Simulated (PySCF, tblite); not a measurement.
# C5H9FGeO: geometry, infrared bands and NMR shifts

Wanted: the infrared bands and NMR shifts of C5H9FGeO (`C[O][GeH2]/[CH]=C\C=C/F`), by calculation.

The runs use tblite 0.8.0 and PySCF 2.14.0, with density-fitted response routines of our own; the level of theory stands in each step. All values are computed, except where a source is named. Atoms are numbered from 0 throughout.

## (1) The molecule as given

17 atoms, charge 0, multiplicity 1; geometry from: force field or distance geometry start.

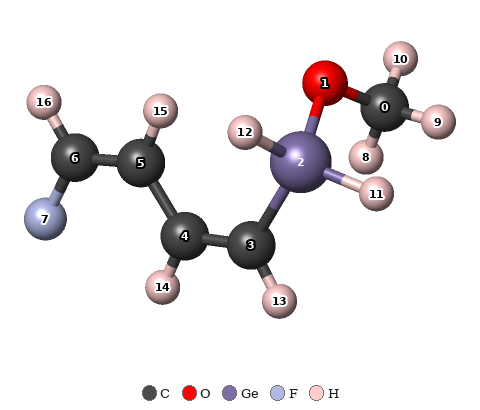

The starting geometry (carbon dark grey, oxygen red, germanium purple, fluorine light blue, hydrogen pink), atoms numbered.

## (2) Geometry optimisation with GFN2-xTB

Job settings and geometry (Å):

```
{"job": {"kind": "relax", "xc": "GFN2-xTB", "basis": "xTB"}, "charge": 0, "multiplicity": 1}
C     -2.190300    -1.442500     0.290300
O     -1.655100    -0.409600     1.067200
Ge    -1.402300     1.019300     0.020500
C      0.013500     0.694600    -1.248900
C      1.271100     0.391500    -0.888300
C      1.735000     0.293800     0.499700
C      3.002000    -0.013200     0.793900
F      3.924400    -0.254500    -0.168900
H     -1.499300    -1.739400    -0.524600
H     -3.194000    -1.146300    -0.116200
H     -2.359300    -2.331900     0.931900
H     -2.722500     1.336200    -0.752600
H     -1.041300     2.246700     0.902800
H     -0.234000     0.737200    -2.294300
H      1.978400     0.228000    -1.694200
H      1.056500     0.477800     1.335200
H      3.310100    -0.075600     1.836700
```

The run is started by

```console
$ OMP_NUM_THREADS=1 python probes_run.py task.json out
```

This one command runs all jobs of the session in turn.

The log of the run:

```text
step      E/eV     max force
  0    -706.16334    1.293
  1    -706.24930    0.795
  2    -706.31512    0.675
  3    -706.33843    0.397
  4    -706.36206    0.366
  5    -706.37591    0.296
  6    -706.38905    0.307
  7    -706.40233    0.370
  8    -706.41379    0.252
  9    -706.42101    0.242
 10    -706.42599    0.175
 11    -706.43178    0.212
 12    -706.43917    0.252
 13    -706.44500    0.179
 14    -706.44890    0.178
 15    -706.45268    0.171
 16    -706.45788    0.261
 17    -706.46394    0.275
 18    -706.46900    0.171
 19    -706.47204    0.101
 20    -706.47406    0.113
 21    -706.47602    0.115
 22    -706.47778    0.100
 23    -706.47904    0.090
 24    -706.48013    0.084
 25    -706.48145    0.103
 26    -706.48293    0.121
 27    -706.48402    0.077
 28    -706.48452    0.061
 29    -706.48483    0.059
 30    -706.48519    0.065
 31    -706.48565    0.079
 32    -706.48614    0.062
 33    -706.48652    0.046
 34    -706.48676    0.031
 35    -706.48693    0.041
 36    -706.48710    0.046
 37    -706.48729    0.043
 38    -706.48750    0.042
 39    -706.48765    0.025
 40    -706.48774    0.022
 41    -706.48781    0.019
 42    -706.48787    0.020
 43    -706.48793    0.023
 44    -706.48798    0.018
 45    -706.48802    0.017
 46    -706.48808    0.018
 47    -706.48814    0.025
 48    -706.48821    0.031
 49    -706.48828    0.025
 50    -706.48834    0.017
 51    -706.48840    0.017
 52    -706.48845    0.018
 53    -706.48849    0.017
 54    -706.48852    0.012
 55    -706.48855    0.014
 56    -706.48858    0.017
 57    -706.48864    0.024
 58    -706.48872    0.027
 59    -706.48884    0.028
 60    -706.48896    0.024
 61    -706.48906    0.024
 62    -706.48915    0.029
 63    -706.48925    0.026
 64    -706.48941    0.035
 65    -706.48963    0.044
 66    -706.48988    0.047
 67    -706.49010    0.046
 68    -706.49029    0.041
 69    -706.49045    0.030
 70    -706.49057    0.027
 71    -706.49063    0.033
 72    -706.49072    0.023
 73    -706.49079    0.018
 74    -706.49084    0.017
 75    -706.49090    0.018
 76    -706.49094    0.019
 77    -706.49099    0.016
 78    -706.49105    0.018
 79    -706.49112    0.016
 80    -706.49117    0.015
 81    -706.49121    0.017
 82    -706.49125    0.019
 83    -706.49132    0.019
 84    -706.49139    0.020
 85    -706.49144    0.011
 86    -706.49145    0.009
```

Along the way: (not every step is listed)

| step | energy from step 0 (eV) | largest force (eV/Å) |
| --- | --- | --- |
| 0 | 0.0000 | 1.2934 |
| 1 | -0.0860 | 0.7949 |
| 2 | -0.1518 | 0.6753 |
| 3 | -0.1751 | 0.3970 |
| 4 | -0.1987 | 0.3659 |
| 5 | -0.2126 | 0.2962 |
| 6 | -0.2257 | 0.3065 |
| 7 | -0.2390 | 0.3697 |
| 8 | -0.2505 | 0.2518 |
| 15 | -0.2893 | 0.1708 |
| 22 | -0.3144 | 0.0995 |
| 29 | -0.3215 | 0.0594 |
| 36 | -0.3238 | 0.0456 |
| 43 | -0.3246 | 0.0233 |
| 50 | -0.3250 | 0.0172 |
| 57 | -0.3253 | 0.0237 |
| 64 | -0.3261 | 0.0355 |
| 71 | -0.3273 | 0.0325 |
| 78 | -0.3277 | 0.0176 |
| 81 | -0.3279 | 0.0173 |
| 82 | -0.3279 | 0.0190 |
| 83 | -0.3280 | 0.0189 |
| 84 | -0.3281 | 0.0196 |
| 85 | -0.3281 | 0.0115 |
| 86 | -0.3281 | 0.0090 |

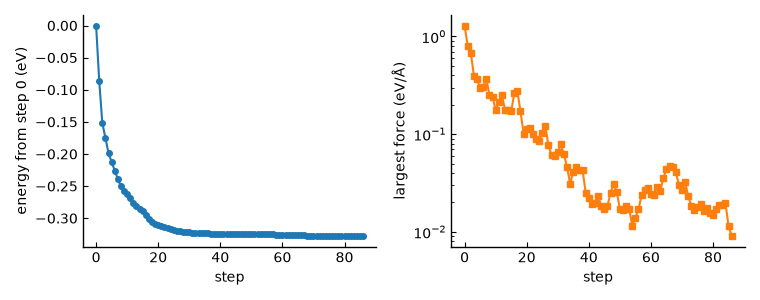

Energy and largest force along the relaxation.

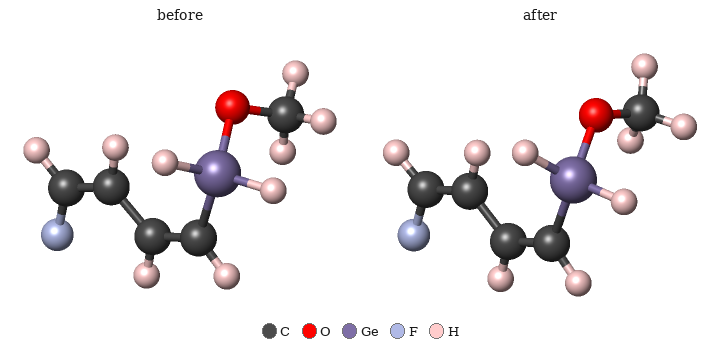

Before and after, at one scale.

Close pairs (by a distance rule), those that changed most:

| bond | before (Å) | after (Å) | change (Å) |
| --- | --- | --- | --- |
| Ge2–H12 | 1.554 | 1.498 | -0.056 |
| Ge2–H11 | 1.562 | 1.515 | -0.047 |
| Ge2–C3 | 1.929 | 1.963 | +0.034 |
| C0–H9 | 1.123 | 1.093 | -0.030 |
| C4–C5 | 1.467 | 1.442 | -0.024 |
| O1–Ge2 | 1.789 | 1.767 | -0.022 |
| C0–H10 | 1.110 | 1.091 | -0.018 |
| C0–H8 | 1.109 | 1.094 | -0.015 |

The end geometry stands in the next job.

## (3) Harmonic vibrations with GFN2-xTB

Job settings and geometry (Å):

```
{"job": {"kind": "ir", "xc": "GFN2-xTB", "basis": "xTB"}, "charge": 0, "multiplicity": 1}
C     -2.170982    -1.525784     0.367713
O     -1.854267    -0.263639     0.904149
Ge    -1.441054     1.171138    -0.040416
C      0.044592     0.818991    -1.273858
C      1.281678     0.444824    -0.937355
C      1.720390     0.268063     0.425297
C      2.956554    -0.081440     0.768732
F      3.918561    -0.298762    -0.142993
H     -1.336458    -1.939599    -0.205644
H     -3.049930    -1.480073    -0.280431
H     -2.386772    -2.188425     1.207440
H     -2.646755     1.590304    -0.857219
H     -1.194385     2.110612     1.100231
H     -0.186923     0.927418    -2.325876
H      2.027527     0.254110    -1.702062
H      0.991239     0.427968     1.207097
H      3.319988    -0.223677     1.775285
```

The log of the run:

```text
mode    cm-1     km/mol
  1      24.1      0.09
  2      60.3      4.31
  3      76.1      1.62
  4      94.4      3.20
  5     108.3      0.98
  6     154.6      4.67
  7     174.1     11.26
  8     211.7      8.93
  9     289.5      9.49
 10     404.7     13.97
 11     451.7     40.89
 12     479.1    117.14
 13     489.0     52.42
 14     593.0     35.06
 15     642.3      5.60
 16     685.5    155.48
 17     711.3     58.65
 18     731.0    107.99
 19     799.3    253.98
 20     817.7      1.90
 21     866.4      5.08
 22     947.1      2.98
 23     994.6    112.39
 24    1062.5    123.32
 25    1083.2     39.92
 26    1135.6      1.30
 27    1145.3      7.12
 28    1181.8     26.54
 29    1232.1     14.01
 30    1271.9      8.58
 31    1340.1     25.85
 32    1418.4      1.14
 33    1485.6      2.75
 34    1489.6      2.12
 35    1617.0     21.29
 36    1663.9    121.56
 37    1876.1    405.13
 38    2012.5    385.05
 39    2926.0     48.24
 40    2941.5     41.88
 41    2978.8     36.51
 42    3021.1     13.34
 43    3036.0     39.51
 44    3068.8      9.42
 45    3090.6     22.82
```

Which atoms move in the most intense modes:

| cm⁻¹ | km/mol | atoms |
| --- | --- | --- |
| 479 | 117.1 | O1 46 %, Ge2 22 % |
| 686 | 155.5 | H12 34 %, H11 19 %, C6 16 % |
| 799 | 254.0 | H11 49 %, H12 47 % |
| 995 | 112.4 | F7 27 %, C6 23 %, C5 18 % |
| 1062 | 123.3 | O1 50 %, C0 45 % |
| 1664 | 121.6 | C5 49 %, C6 46 % |
| 1876 | 405.1 | H11 94 % |
| 2012 | 385.1 | H12 94 % |

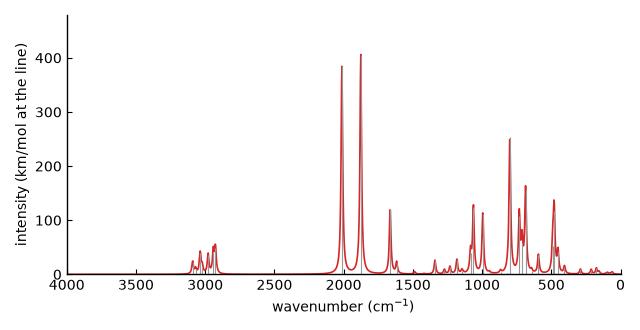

The infrared spectrum from these modes, unscaled. Lines are broadened to a width of 14 cm⁻¹ (Lorentzian).

## (4) Shielding tensors: PBE0/pcSseg-1

Same as in step 3 but for these lines:

```diff
@@ -1,2 +1,2 @@
-{"job": {"kind": "ir", "xc": "GFN2-xTB", "basis": "xTB"}, "charge": 0, "multiplicity": 1}
+{"job": {"kind": "nmr", "xc": "PBE0", "basis": "pcSseg-1"}, "charge": 0, "multiplicity": 1}
 C     -2.170982    -1.525784     0.367713
```

With the program's defaults for keys left out, this is: GIAO PBE0/pcSseg-1 NMR shielding, non-relativistic, gas phase.

The log of the run:

```text
coarse grid: 66048 points
cycle   1  E = -2446.8674456936  dE =  3.104e-01  |g| = 1.178e+00  |ddm| = 3.822e+00
cycle   2  E = -2446.5775492100  dE =  2.899e-01  |g| = 1.679e+00  |ddm| = 1.952e+00
cycle   3  E = -2447.0215730986  dE = -4.440e-01  |g| = 2.813e-01  |ddm| = 1.473e+00
cycle   4  E = -2447.0351030578  dE = -1.353e-02  |g| = 8.183e-02  |ddm| = 2.417e-01
cycle   5  E = -2447.0358858587  dE = -7.828e-04  |g| = 1.952e-02  |ddm| = 6.596e-02
cycle   6  E = -2447.0359498243  dE = -6.397e-05  |g| = 8.229e-03  |ddm| = 2.031e-02
cycle   7  E = -2447.0359632210  dE = -1.340e-05  |g| = 2.205e-03  |ddm| = 7.835e-03
cycle   8  E = -2447.0359643582  dE = -1.137e-06  |g| = 7.518e-04  |ddm| = 2.445e-03
final grid: 140240 points
cycle   9  E = -2447.0360747354  dE =  2.117e-07  |g| = 1.319e-03  |ddm| = 2.757e-03
cycle  10  E = -2447.0360737578  dE =  9.776e-07  |g| = 2.393e-03  |ddm| = 3.235e-03
cycle  11  E = -2447.0360751239  dE = -1.366e-06  |g| = 1.715e-04  |ddm| = 2.176e-03
cycle  12  E = -2447.0360751298  dE = -5.913e-09  |g| = 1.576e-05  |ddm| = 1.349e-04
cycle  13  E = -2447.0360751299  dE = -3.911e-11  |g| = 5.891e-06  |ddm| = 1.684e-05
converged SCF energy = -2447.0360751299

GIAO shielding tensors (ppm)
atom      isotropic    diamagn.    paramagn.     s11        s22        s33       span
  0 C      130.571     243.291    -112.720    101.607    105.312    184.793     83.185
  1 O      333.446     401.746     -68.300    268.834    351.145    380.358    111.523
  2 Ge    1378.141    2755.453   -1377.312   1267.633   1317.903   1548.887    281.254
  3 C       55.373     260.619    -205.246    -44.970     51.955    159.134    204.104
  4 C       38.595     253.344    -214.749    -84.032     31.155    168.662    252.694
  5 C       66.830     259.435    -192.605    -37.902     92.460    145.932    183.835
  6 C       25.615     247.092    -221.477    -60.170     57.574     79.441    139.610
  7 F      287.916     473.114    -185.198    175.533    263.411    424.804    249.272
  8 H       28.048      31.588      -3.540     23.122     26.831     34.192     11.070
  9 H       28.242      28.522      -0.279     24.101     25.380     35.247     11.146
 10 H       27.727      28.468      -0.740     23.469     25.024     34.689     11.220
 11 H       26.637      28.600      -1.964     20.143     21.877     37.890     17.746
 12 H       26.535      29.136      -2.601     20.625     21.598     37.382     16.757
 13 H       25.654      32.069      -6.415     23.272     25.355     28.336      5.065
 14 H       23.837      31.341      -7.504     21.237     21.739     28.535      7.298
 15 H       25.589      35.019      -9.429     22.061     23.459     31.248      9.187
 16 H       24.773      28.741      -3.968     21.723     25.251     27.345      5.622
```

It took 74 s on 1 thread of Arm Neoverse N1, shared host; peak memory 1 GiB.

Shifts follow as δ = σ(reference) − σ, with reference shieldings (ppm) from runs at the same level and on the same kind of geometry: ¹H TMS 31.72, ¹³C TMS 186.9, ¹⁹F CFCl3 170.9, ¹⁷O H2O 336.1, ⁷³Ge GeMe4 1331. The references are single molecules in the gas phase, so shifts against H2O, NH3, PH3, H3PO4 or CFCl3 are not on the usual liquid scales and can be off by tens of ppm. Atoms listed in one row are averaged.

| atoms | environment | σ (ppm) | δ (ppm) |
| --- | --- | --- | --- |
| C6 | alkene CH | 25.6 | 161.3 |
| C4 | alkene CH | 38.6 | 148.3 |
| C3 | alkene CH | 55.4 | 131.6 |
| C5 | alkene CH | 66.8 | 120.1 |
| C0 | methyl carbon bonded to O | 130.6 | 56.4 |
| H14 | hydrogen on an alkene CH | 23.84 | 7.88 |
| H16 | hydrogen on an alkene CH | 24.77 | 6.94 |
| H15 | hydrogen on an alkene CH | 25.59 | 6.13 |
| H13 | hydrogen on an alkene CH | 25.65 | 6.06 |
| H11, H12 | hydrogen on a germanium bonded to C, O | 26.59 | 5.13 |
| H8, H9, H10 | hydrogen on a methyl carbon bonded to O | 28.01 | 3.71 |
| O1 | oxygen bonded to C, Ge | 333.4 | 2.6 |
| Ge2 | germanium bonded to C, O, 2 H | 1378 | -47 |
| F7 | vinylic fluorine | 287.9 | -117.0 |

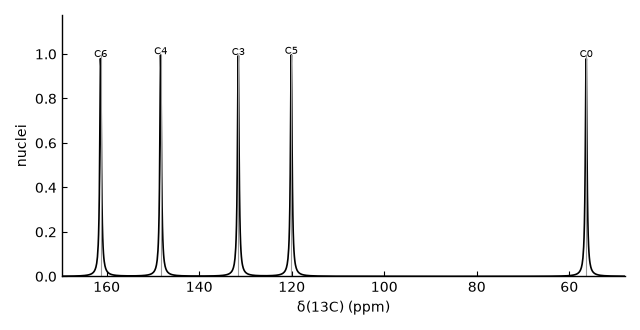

¹³C lines at the computed shifts, without couplings. Lines are broadened to a width of 0.42 ppm (Lorentzian).

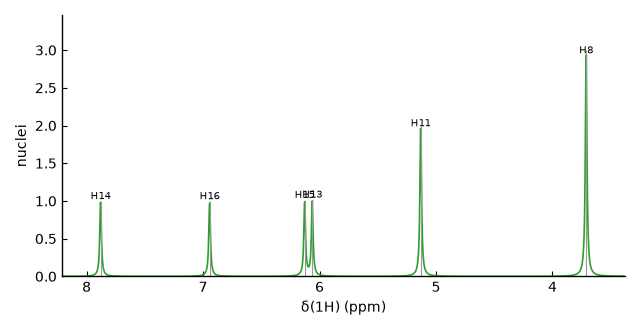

¹H lines at the computed shifts, without couplings. Lines are broadened to a width of 0.02 ppm (Lorentzian).

Charges from the same density, by scheme (e):

| atoms | Mulliken | IAO | Hirshfeld | ESP fit |
| --- | --- | --- | --- | --- |
| C0 | -0.01 | -0.20 | -0.05 | -0.11 |
| O1 | -0.73 | -0.62 | -0.25 | -0.42 |
| Ge2 | 0.78 | 0.84 | 0.40 | 0.58 |
| C3 | -0.48 | -0.43 | -0.14 | -0.48 |
| C4 | -0.04 | -0.11 | -0.04 | 0.07 |
| C5 | -0.30 | -0.21 | -0.07 | -0.26 |
| C6 | 0.30 | 0.15 | 0.05 | 0.04 |
| F7 | -0.27 | -0.27 | -0.08 | -0.14 |

Mulliken charges:

C0 -0.01; O1 -0.73; Ge2 0.78; C3 -0.48; C4 -0.04; C5 -0.30; C6 0.30; F7 -0.27; H8 0.09; H9 0.09; H10 0.11; H11 -0.03; H12 -0.02; H13 0.11; H14 0.12; H15 0.15; H16 0.11

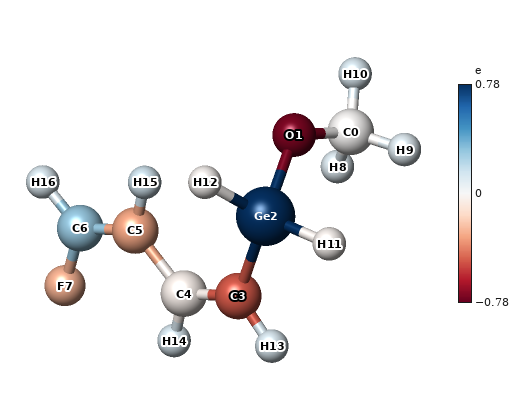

Mulliken charges, as colours on the atoms.

Mayer bond orders: C0–O1 0.92, O1–Ge2 0.81, Ge2–C3 0.85, C3–C4 1.80, C4–C5 1.10, C5–C6 1.80, C6–F7 0.97.

## (5) Outcome

| quantity | value |
| --- | --- |
| strongest single infrared mode (GFN2-xTB) | 1876 cm⁻¹, 405 km/mol |
| zero-point energy (GFN2-xTB) | 75.6 kcal/mol |
| ¹³C shifts against TMS (PBE0/pcSseg-1) | 161.3, 148.3, 131.6, 120.1, 56.4 ppm |
| ¹H shifts against TMS (PBE0/pcSseg-1, means over atoms taken as alike) | 7.88, 6.94, 6.13, 6.06, 5.13, 3.71 ppm |
| ¹⁷O shifts against H2O (PBE0/pcSseg-1) | 2.6 ppm |
| ⁷³Ge shifts against GeMe4 (PBE0/pcSseg-1) | -47 ppm |
| ¹⁹F shifts against CFCl3 (PBE0/pcSseg-1) | -117.0 ppm |

**Reading.** Over 86 steps the energy fell by 0.328 eV; of the close pairs, Ge2–H12 changed most, 1.554 to 1.498 Å. No mode is imaginary among the 45: a minimum at this level. The strongest single mode, at 1876 cm⁻¹, moves mainly H11. Unscaled tight-binding wavenumbers are off by several per cent, some by more. Its intensities can rank the bands wrongly. At PBE0/pcSseg-1: The largest span, 281 ppm, is at Ge2, where the paramagnetic term is -1377 ppm. Spin-orbit coupling is left out, which matters for shieldings and couplings at and beside the heavy atoms.
